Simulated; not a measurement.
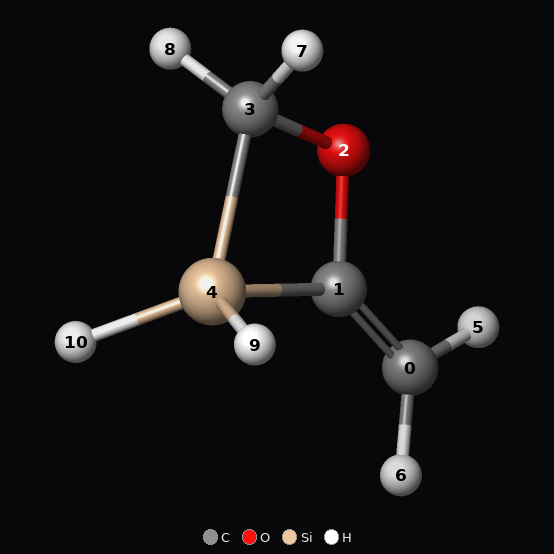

Starting geometry of the run. Atoms are numbered from 0, in the order of the input.

The calculation was set up as follows.

```yaml
crystal:
  periodic: [false, false, false]
  atoms:
    - {symbol: C, position_ang: [-1.244577, -0.860062, -1.404555]}
    - {symbol: C, position_ang: [-0.474427, -0.354185, -0.452028]}
    - {symbol: O, position_ang: [-0.548384, -0.726587, 0.879469]}
    - {symbol: C, position_ang: [0.467580, 0.083706, 1.525216]}
    - {symbol: Si, position_ang: [0.907259, 0.873440, -0.145614]}
    - {symbol: H, position_ang: [-1.995622, -1.612734, -1.190906]}
    - {symbol: H, position_ang: [-1.129578, -0.520272, -2.424571]}
    - {symbol: H, position_ang: [0.010488, 0.722234, 2.284184]}
    - {symbol: H, position_ang: [1.214734, -0.558266, 1.996656]}
    - {symbol: H, position_ang: [0.612336, 2.318632, -0.327530]}
    - {symbol: H, position_ang: [2.245491, 0.576895, -0.719921]}
basis:
  gaussian: {orbitals: def2-SVP}
hamiltonian: {xc: {name: PBE}}
md: {timestep: 1 fs, n_steps: 30, ensemble: nvt_langevin, temperature: 1500, initial_velocities: maxwell_boltzmann, friction: 0.01, seed: 581}
```

It was started with:

```sh
dft run in.yaml --threads 4 --pin off --events-out ev --progress --plain --max-ram 10444MiB
```

What the program printed (its end):

```
mean field -13113.83475351 eV, -481.9245383150 hartree, gradient 2.0e-5 eV, S^2 0.000000; 1 other end points of the search recorded, 0 dependent functions left out
the calculation of the forces begins
reference -13113.83478806 eV, -481.9245395847 hartree; 23, 23 occupied and 81, 81 virtual orbitals, 1161 factors
md step    30: t =    30.00 fs  T =   871.8 K  F+E_penalty+E_count = -13113.83475351 eV  E_kin = 1.239603 eV  (30 SCF iters)
Total energy: -13113.83478806 eV, -481.9245395847 hartree
Atom 0 at    -1.499983    -0.882041    -1.301425 Å, force     3.773240     4.970732     1.293876 eV/Å
Atom 1 at    -0.625561    -0.304401    -0.373615 Å, force    -1.350715    -1.165315    -1.289677 eV/Å
Atom 2 at    -0.381936    -0.776465     0.944023 Å, force    -2.668946    -1.709981    -2.608417 eV/Å
Atom 3 at     0.545026     0.071318     1.401554 Å, force     4.103331     1.610877     0.978298 eV/Å
Atom 4 at     0.833063     0.956391    -0.367171 Å, force    -0.312302    -0.312639     0.538348 eV/Å
Atom 5 at    -1.946336    -1.761434    -1.108172 Å, force    -2.288593    -3.543308     0.665283 eV/Å
Atom 6 at    -1.628463    -0.264477    -2.201207 Å, force    -0.061632    -0.480571    -0.260061 eV/Å
Atom 7 at     0.160729     0.863249     2.045108 Å, force    -0.426642     0.472143     0.746665 eV/Å
Atom 8 at     1.374384    -0.475625     1.961881 Å, force    -0.461059     0.521860    -0.434199 eV/Å
Atom 9 at     0.713146     2.442206    -0.500820 Å, force    -0.472775     0.232982     0.300624 eV/Å
Atom 10 at     1.939635     0.789841    -1.368073 Å, force     0.166093    -0.596781     0.069259 eV/Å
Dipole moment:     0.163264     0.177800    -0.024953 e Å
```

The calculation finished and met its thresholds.

Timing: the run behind this (11 atoms in its input) took 20 s (wall time) on 4 threads of Intel Xeon Platinum 8488C. The host was shared, so the time is rough. The program was a development build.
